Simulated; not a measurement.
**Run report: SiH₅Br, molecular dynamics (part 1 of 3)**

The run: molecular dynamics of SiH₅Br. Method and program: RKS B3LYP/def2-TZVP.

It belongs to a series of runs on one base structure; here: dynamics from the highest image of the converged band.

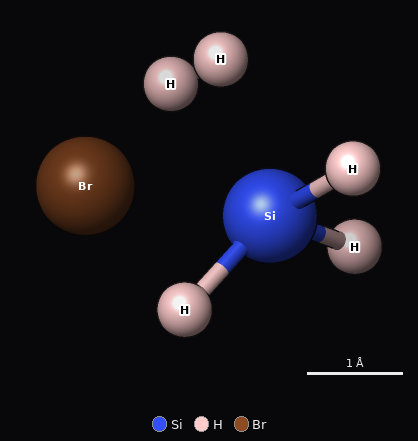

Fig. 1: The input geometry (ball-and-stick view, seen at a tilt).

**Summary**

```json
{"quantity": "outcome", "value": "finished"}
{"quantity": "mean temperature over the second half", "value": "2419 K"}
{"quantity": "trajectory", "value": "200 steps, 100 fs"}
{"quantity": "ensemble", "value": "nve"}
{"quantity": "temperature in the input", "value": "300.0 K"}
{"quantity": "time step", "value": "0.5 fs"}
{"quantity": "potential energy (last step)", "value": "−78006.8338 eV"}
{"quantity": "mean-field energy (last step)", "value": "−78006.8338 eV"}
{"quantity": "largest force (length of the vector) (last step)", "value": "1.298 eV/Å"}
{"quantity": "hardware", "value": "4 threads of Arm Neoverse V2, 24 GiB of memory available, shared host"}
{"quantity": "wall time", "value": "2.9 min (CPU time 11 min)"}
{"quantity": "peak memory", "value": "0.26 GiB"}
```

**Notes**

So short a trajectory is not equilibrated.

**Input file**
```yaml
crystal:
  periodic: [false, false, false]
  atoms:
    - { symbol: Si, position_ang: [-0.173746, 0.0, -0.044753] }
    - { symbol: H, position_ang: [0.046677, 0.0, 1.669335] }
    - { symbol: H, position_ang: [1.314189, 0.0, 0.03877] }
    - { symbol: H, position_ang: [-0.550615, 1.285274, -0.641499] }
    - { symbol: H, position_ang: [-0.550614, -1.285275, -0.6415] }
    - { symbol: Br, position_ang: [-2.675299, 0.0, 1.058804] }
    - { symbol: H, position_ang: [-0.823093, 0.0, 1.654845] }
basis:
  gaussian: { orbitals: def2-TZVP }
hamiltonian:
  xc: b3lyp
md:
  timestep: 0.5
  n_steps: 200
  ensemble: nve
  temperature: 300.0
  initial_velocities: maxwell_boltzmann
  seed: 11138
```

Launched with:
```bash
dft run input.yaml --threads 4 --pin off --max-ram 5120MiB --backend cpu --events-out ev --progress --plain --runs-dir out
```

**What the program printed**
```
Engine: dft, aarch64-unknown-linux-gnu
Functional definition: B3LYP
  parameter a0 = 0.2
  parameter ax = 0.72
  parameter ac = 0.81
  exchange = (1 - a0 - ax)*slater_x + ax*b88_x + a0*exact_x
  correlation = (1 - ac)*vwn_rpa_c + ac*lyp_c
894 factors; their error is unknown
mean field evaluation 1: about -78004.5240 eV, gradient 1.3e1 eV
mean field evaluation 2: about -78004.6964 eV, gradient 1.1e1 eV
mean field evaluation 4: about -78005.0318 eV, gradient 4.7e-1 eV
mean field evaluation 8: about -78005.3997 eV, gradient 3.3e-1 eV
mean field evaluation 16: about -78005.3998 eV, gradient 1.8e-5 eV
mean field -78005.39975870 eV, -2866.6455671731 hartree, gradient 1.8e-5 eV, S^2 0.000000; 0 other end points of the search recorded, 0 dependent functions left out
the calculation of the forces begins
reference -78005.39999635 eV, -2866.6455759066 hartree; 27, 27 occupied and 88, 88 virtual orbitals, 894 factors
md step     0: t =     0.00 fs  T =   300.0 K  F+E_penalty+E_count = -78005.39975870 eV  E_kin = 0.193890 eV  conserved = -78005.20586870 eV  (27 SCF iters)
these checks for a lower state are left out or cut short: starts, cluster_reference, orbital_swaps, neighbouring_geometries, increment
894 factors; their error is unknown
mean field -78005.39251323 eV, -2866.6453009071 hartree, gradient 2.4e-5 eV, S^2 0.000000; 0 other end points of the search recorded, 0 dependent functions left out
the calculation of the forces begins
reference -78005.39275093 eV, -2866.6453096424 hartree; 27, 27 occupied and 88, 88 virtual orbitals, 894 factors
md step     1: t =     0.50 fs  T =   288.8 K  F+E_penalty+E_count = -78005.39251323 eV  E_kin = 0.186663 eV  conserved = -78005.20585064 eV  (29 SCF iters)
[... from here on the SCF iterations and repeated set-up lines of each step are left out, up to the last step ...]
md step     2: t =     1.00 fs  T =   258.1 K  F+E_penalty+E_count = -78005.37238335 eV  E_kin = 0.166791 eV  conserved = -78005.20559207 eV  (29 SCF iters)
md step     3: t =     1.50 fs  T =   214.6 K  F+E_penalty+E_count = -78005.34378450 eV  E_kin = 0.138668 eV  conserved = -78005.20511621 eV  (29 SCF iters)
md step     4: t =     2.00 fs  T =   169.8 K  F+E_penalty+E_count = -78005.31432473 eV  E_kin = 0.109745 eV  conserved = -78005.20457971 eV  (30 SCF iters)
md step     5: t =     2.50 fs  T =   136.4 K  F+E_penalty+E_count = -78005.29235617 eV  E_kin = 0.088133 eV  conserved = -78005.20422273 eV  (30 SCF iters)
md step     6: t =     3.00 fs  T =   122.6 K  F+E_penalty+E_count = -78005.28341551 eV  E_kin = 0.079213 eV  conserved = -78005.20420254 eV  (30 SCF iters)
md step     7: t =     3.50 fs  T =   129.1 K  F+E_penalty+E_count = -78005.28791552 eV  E_kin = 0.083450 eV  conserved = -78005.20446529 eV  (29 SCF iters)
md step     8: t =     4.00 fs  T =   150.2 K  F+E_penalty+E_count = -78005.30185121 eV  E_kin = 0.097043 eV  conserved = -78005.20480863 eV  (29 SCF iters)
md step     9: t =     4.50 fs  T =   177.4 K  F+E_penalty+E_count = -78005.31969654 eV  E_kin = 0.114643 eV  conserved = -78005.20505322 eV  (29 SCF iters)
md step    10: t =     5.00 fs  T =   204.2 K  F+E_penalty+E_count = -78005.33710929 eV  E_kin = 0.131969 eV  conserved = -78005.20514034 eV  (29 SCF iters)
md step    11: t =     5.50 fs  T =   227.3 K  F+E_penalty+E_count = -78005.35198390 eV  E_kin = 0.146877 eV  conserved = -78005.20510659 eV  (29 SCF iters)
md step    12: t =     6.00 fs  T =   246.1 K  F+E_penalty+E_count = -78005.36408514 eV  E_kin = 0.159069 eV  conserved = -78005.20501579 eV  (30 SCF iters)
md step    13: t =     6.50 fs  T =   261.9 K  F+E_penalty+E_count = -78005.37419075 eV  E_kin = 0.169276 eV  conserved = -78005.20491505 eV  (30 SCF iters)
md step    14: t =     7.00 fs  T =   276.3 K  F+E_penalty+E_count = -78005.38340952 eV  E_kin = 0.178586 eV  conserved = -78005.20482353 eV  (30 SCF iters)
md step    15: t =     7.50 fs  T =   291.1 K  F+E_penalty+E_count = -78005.39287251 eV  E_kin = 0.188132 eV  conserved = -78005.20474072 eV  (30 SCF iters)
md step    16: t =     8.00 fs  T =   308.0 K  F+E_penalty+E_count = -78005.40371043 eV  E_kin = 0.199052 eV  conserved = -78005.20465819 eV  (30 SCF iters)
md step    17: t =     8.50 fs  T =   328.9 K  F+E_penalty+E_count = -78005.41715496 eV  E_kin = 0.212586 eV  conserved = -78005.20456915 eV  (30 SCF iters)
md step    18: t =     9.00 fs  T =   356.1 K  F+E_penalty+E_count = -78005.43461830 eV  E_kin = 0.230143 eV  conserved = -78005.20447538 eV  (46 SCF iters)
md step    19: t =     9.50 fs  T =   391.9 K  F+E_penalty+E_count = -78005.45764787 eV  E_kin = 0.253257 eV  conserved = -78005.20439129 eV  (30 SCF iters)
md step    20: t =    10.00 fs  T =   438.4 K  F+E_penalty+E_count = -78005.48770268 eV  E_kin = 0.283359 eV  conserved = -78005.20434336 eV  (30 SCF iters)
md step    21: t =    10.50 fs  T =   497.3 K  F+E_penalty+E_count = -78005.52575668 eV  E_kin = 0.321390 eV  conserved = -78005.20436664 eV  (30 SCF iters)
md step    22: t =    11.00 fs  T =   568.3 K  F+E_penalty+E_count = -78005.57178641 eV  E_kin = 0.367289 eV  conserved = -78005.20449778 eV  (30 SCF iters)
md step    23: t =    11.50 fs  T =   649.1 K  F+E_penalty+E_count = -78005.62424928 eV  E_kin = 0.419483 eV  conserved = -78005.20476621 eV  (30 SCF iters)
md step    24: t =    12.00 fs  T =   734.2 K  F+E_penalty+E_count = -78005.67969380 eV  E_kin = 0.474513 eV  conserved = -78005.20518053 eV  (29 SCF iters)
md step    25: t =    12.50 fs  T =   815.4 K  F+E_penalty+E_count = -78005.73269401 eV  E_kin = 0.526982 eV  conserved = -78005.20571209 eV  (29 SCF iters)
md step    26: t =    13.00 fs  T =   882.1 K  F+E_penalty+E_count = -78005.77635813 eV  E_kin = 0.570085 eV  conserved = -78005.20627272 eV  (29 SCF iters)
md step    27: t =    13.50 fs  T =   923.8 K  F+E_penalty+E_count = -78005.80371748 eV  E_kin = 0.597020 eV  conserved = -78005.20669729 eV  (29 SCF iters)
md step    28: t =    14.00 fs  T =   933.7 K  F+E_penalty+E_count = -78005.81018524 eV  E_kin = 0.603420 eV  conserved = -78005.20676477 eV  (30 SCF iters)
md step    29: t =    14.50 fs  T =   913.5 K  F+E_penalty+E_count = -78005.79670294 eV  E_kin = 0.590410 eV  conserved = -78005.20629308 eV  (27 SCF iters)
md step    30: t =    15.00 fs  T =   877.0 K  F+E_penalty+E_count = -78005.77212402 eV  E_kin = 0.566817 eV  conserved = -78005.20530685 eV  (28 SCF iters)
md step    31: t =    15.50 fs  T =   848.3 K  F+E_penalty+E_count = -78005.75245289 eV  E_kin = 0.548288 eV  conserved = -78005.20416506 eV  (28 SCF iters)
md step    32: t =    16.00 fs  T =   853.9 K  F+E_penalty+E_count = -78005.75532412 eV  E_kin = 0.551872 eV  conserved = -78005.20345243 eV  (26 SCF iters)
md step    33: t =    16.50 fs  T =   909.6 K  F+E_penalty+E_count = -78005.79149771 eV  E_kin = 0.587900 eV  conserved = -78005.20359759 eV  (28 SCF iters)
md step    34: t =    17.00 fs  T =  1012.3 K  F+E_penalty+E_count = -78005.85877786 eV  E_kin = 0.654243 eV  conserved = -78005.20453522 eV  (27 SCF iters)
md step    35: t =    17.50 fs  T =  1140.7 K  F+E_penalty+E_count = -78005.94299918 eV  E_kin = 0.737229 eV  conserved = -78005.20577024 eV  (27 SCF iters)
md step    36: t =    18.00 fs  T =  1266.3 K  F+E_penalty+E_count = -78006.02519524 eV  E_kin = 0.818432 eV  conserved = -78005.20676371 eV  (28 SCF iters)
md step    37: t =    18.50 fs  T =  1365.2 K  F+E_penalty+E_count = -78006.08959263 eV  E_kin = 0.882351 eV  conserved = -78005.20724148 eV  (29 SCF iters)
md step    38: t =    19.00 fs  T =  1424.6 K  F+E_penalty+E_count = -78006.12795663 eV  E_kin = 0.920736 eV  conserved = -78005.20722045 eV  (29 SCF iters)
md step    39: t =    19.50 fs  T =  1443.3 K  F+E_penalty+E_count = -78006.13966576 eV  E_kin = 0.932798 eV  conserved = -78005.20686781 eV  (29 SCF iters)
md step    40: t =    20.00 fs  T =  1428.2 K  F+E_penalty+E_count = -78006.12939815 eV  E_kin = 0.923031 eV  conserved = -78005.20636673 eV  (29 SCF iters)
md step    41: t =    20.50 fs  T =  1390.3 K  F+E_penalty+E_count = -78006.10441844 eV  E_kin = 0.898570 eV  conserved = -78005.20584889 eV  (29 SCF iters)
md step    42: t =    21.00 fs  T =  1341.7 K  F+E_penalty+E_count = -78006.07252662 eV  E_kin = 0.867141 eV  conserved = -78005.20538547 eV  (29 SCF iters)
md step    43: t =    21.50 fs  T =  1293.3 K  F+E_penalty+E_count = -78006.04087917 eV  E_kin = 0.835876 eV  conserved = -78005.20500332 eV  (29 SCF iters)
md step    44: t =    22.00 fs  T =  1254.5 K  F+E_penalty+E_count = -78006.01547833 eV  E_kin = 0.810771 eV  conserved = -78005.20470742 eV  (29 SCF iters)
md step    45: t =    22.50 fs  T =  1232.5 K  F+E_penalty+E_count = -78006.00102856 eV  E_kin = 0.796534 eV  conserved = -78005.20449459 eV  (29 SCF iters)
md step    46: t =    23.00 fs  T =  1232.5 K  F+E_penalty+E_count = -78006.00092785 eV  E_kin = 0.796563 eV  conserved = -78005.20436515 eV  (29 SCF iters)
md step    47: t =    23.50 fs  T =  1257.8 K  F+E_penalty+E_count = -78006.01722989 eV  E_kin = 0.812902 eV  conserved = -78005.20432824 eV  (29 SCF iters)
md step    48: t =    24.00 fs  T =  1309.1 K  F+E_penalty+E_count = -78006.05049184 eV  E_kin = 0.846090 eV  conserved = -78005.20440181 eV  (29 SCF iters)
md step    49: t =    24.50 fs  T =  1384.6 K  F+E_penalty+E_count = -78006.09949440 eV  E_kin = 0.894885 eV  conserved = -78005.20460971 eV  (29 SCF iters)
md step    50: t =    25.00 fs  T =  1479.1 K  F+E_penalty+E_count = -78006.16089782 eV  E_kin = 0.955928 eV  conserved = -78005.20496994 eV  (44 SCF iters)
md step    51: t =    25.50 fs  T =  1583.7 K  F+E_penalty+E_count = -78006.22899537 eV  E_kin = 1.023514 eV  conserved = -78005.20548150 eV  (29 SCF iters)
md step    52: t =    26.00 fs  T =  1686.1 K  F+E_penalty+E_count = -78006.29581521 eV  E_kin = 1.089722 eV  conserved = -78005.20609354 eV  (28 SCF iters)
md step    53: t =    26.50 fs  T =  1772.1 K  F+E_penalty+E_count = -78006.35198193 eV  E_kin = 1.145300 eV  conserved = -78005.20668199 eV  (29 SCF iters)
md step    54: t =    27.00 fs  T =  1828.3 K  F+E_penalty+E_count = -78006.38866850 eV  E_kin = 1.181621 eV  conserved = -78005.20704777 eV  (29 SCF iters)
md step    55: t =    27.50 fs  T =  1846.9 K  F+E_penalty+E_count = -78006.40061691 eV  E_kin = 1.193653 eV  conserved = -78005.20696359 eV  (28 SCF iters)
md step    56: t =    28.00 fs  T =  1830.6 K  F+E_penalty+E_count = -78006.38943563 eV  E_kin = 1.183134 eV  conserved = -78005.20630202 eV  (28 SCF iters)
md step    57: t =    28.50 fs  T =  1794.9 K  F+E_penalty+E_count = -78006.36524566 eV  E_kin = 1.160036 eV  conserved = -78005.20520953 eV  (29 SCF iters)
md step    58: t =    29.00 fs  T =  1764.1 K  F+E_penalty+E_count = -78006.34430810 eV  E_kin = 1.140157 eV  conserved = -78005.20415070 eV  (28 SCF iters)
md step    59: t =    29.50 fs  T =  1761.6 K  F+E_penalty+E_count = -78006.34219475 eV  E_kin = 1.138519 eV  conserved = -78005.20367529 eV  (26 SCF iters)
md step    60: t =    30.00 fs  T =  1797.8 K  F+E_penalty+E_count = -78006.36591532 eV  E_kin = 1.161893 eV  conserved = -78005.20402278 eV  (27 SCF iters)
md step    61: t =    30.50 fs  T =  1865.4 K  F+E_penalty+E_count = -78006.41051548 eV  E_kin = 1.205579 eV  conserved = -78005.20493634 eV  (28 SCF iters)
md step    62: t =    31.00 fs  T =  1944.5 K  F+E_penalty+E_count = -78006.46265185 eV  E_kin = 1.256753 eV  conserved = -78005.20589904 eV  (29 SCF iters)
md step    63: t =    31.50 fs  T =  2013.7 K  F+E_penalty+E_count = -78006.50794582 eV  E_kin = 1.301426 eV  conserved = -78005.20651976 eV  (29 SCF iters)
md step    64: t =    32.00 fs  T =  2058.0 K  F+E_penalty+E_count = -78006.53678343 eV  E_kin = 1.330084 eV  conserved = -78005.20669922 eV  (29 SCF iters)
md step    65: t =    32.50 fs  T =  2072.6 K  F+E_penalty+E_count = -78006.54603624 eV  E_kin = 1.339491 eV  conserved = -78005.20654550 eV  (29 SCF iters)
md step    66: t =    33.00 fs  T =  2060.1 K  F+E_penalty+E_count = -78006.53769121 eV  E_kin = 1.331471 eV  conserved = -78005.20622045 eV  (29 SCF iters)
md step    67: t =    33.50 fs  T =  2028.0 K  F+E_penalty+E_count = -78006.51652962 eV  E_kin = 1.310682 eV  conserved = -78005.20584780 eV  (29 SCF iters)
md step    68: t =    34.00 fs  T =  1984.8 K  F+E_penalty+E_count = -78006.48824877 eV  E_kin = 1.282754 eV  conserved = -78005.20549443 eV  (28 SCF iters)
md step    69: t =    34.50 fs  T =  1939.0 K  F+E_penalty+E_count = -78006.45837855 eV  E_kin = 1.253191 eV  conserved = -78005.20518779 eV  (29 SCF iters)
md step    70: t =    35.00 fs  T =  1898.3 K  F+E_penalty+E_count = -78006.43178883 eV  E_kin = 1.226851 eV  conserved = -78005.20493794 eV  (29 SCF iters)
md step    71: t =    35.50 fs  T =  1868.7 K  F+E_penalty+E_count = -78006.41248733 eV  E_kin = 1.207739 eV  conserved = -78005.20474867 eV  (29 SCF iters)
md step    72: t =    36.00 fs  T =  1855.0 K  F+E_penalty+E_count = -78006.40352347 eV  E_kin = 1.198900 eV  conserved = -78005.20462305 eV  (28 SCF iters)
md step    73: t =    36.50 fs  T =  1860.4 K  F+E_penalty+E_count = -78006.40691638 eV  E_kin = 1.202351 eV  conserved = -78005.20456505 eV  (29 SCF iters)
md step    74: t =    37.00 fs  T =  1886.1 K  F+E_penalty+E_count = -78006.42357923 eV  E_kin = 1.218999 eV  conserved = -78005.20458018 eV  (29 SCF iters)
md step    75: t =    37.50 fs  T =  1931.8 K  F+E_penalty+E_count = -78006.45322626 eV  E_kin = 1.248550 eV  conserved = -78005.20467658 eV  (29 SCF iters)
md step    76: t =    38.00 fs  T =  1995.0 K  F+E_penalty+E_count = -78006.49425134 eV  E_kin = 1.289387 eV  conserved = -78005.20486453 eV  (29 SCF iters)
md step    77: t =    38.50 fs  T =  2070.9 K  F+E_penalty+E_count = -78006.54358592 eV  E_kin = 1.338432 eV  conserved = -78005.20515345 eV  (29 SCF iters)
md step    78: t =    39.00 fs  T =  2152.3 K  F+E_penalty+E_count = -78006.59659458 eV  E_kin = 1.391055 eV  conserved = -78005.20553986 eV  (29 SCF iters)
md step    79: t =    39.50 fs  T =  2229.9 K  F+E_penalty+E_count = -78006.64717405 eV  E_kin = 1.441182 eV  conserved = -78005.20599175 eV  (29 SCF iters)
md step    80: t =    40.00 fs  T =  2292.9 K  F+E_penalty+E_count = -78006.68831122 eV  E_kin = 1.481885 eV  conserved = -78005.20642635 eV  (28 SCF iters)
md step    81: t =    40.50 fs  T =  2331.3 K  F+E_penalty+E_count = -78006.71340561 eV  E_kin = 1.506709 eV  conserved = -78005.20669649 eV  (43 SCF iters)
md step    82: t =    41.00 fs  T =  2339.3 K  F+E_penalty+E_count = -78006.71849608 eV  E_kin = 1.511876 eV  conserved = -78005.20661959 eV  (29 SCF iters)
md step    83: t =    41.50 fs  T =  2319.1 K  F+E_penalty+E_count = -78006.70489424 eV  E_kin = 1.498815 eV  conserved = -78005.20607963 eV  (29 SCF iters)
md step    84: t =    42.00 fs  T =  2283.0 K  F+E_penalty+E_count = -78006.68070841 eV  E_kin = 1.475533 eV  conserved = -78005.20517571 eV  (28 SCF iters)
md step    85: t =    42.50 fs  T =  2251.1 K  F+E_penalty+E_count = -78006.65919550 eV  E_kin = 1.454905 eV  conserved = -78005.20429016 eV  (29 SCF iters)
md step    86: t =    43.00 fs  T =  2242.4 K  F+E_penalty+E_count = -78006.65316337 eV  E_kin = 1.449246 eV  conserved = -78005.20391772 eV  (28 SCF iters)
```
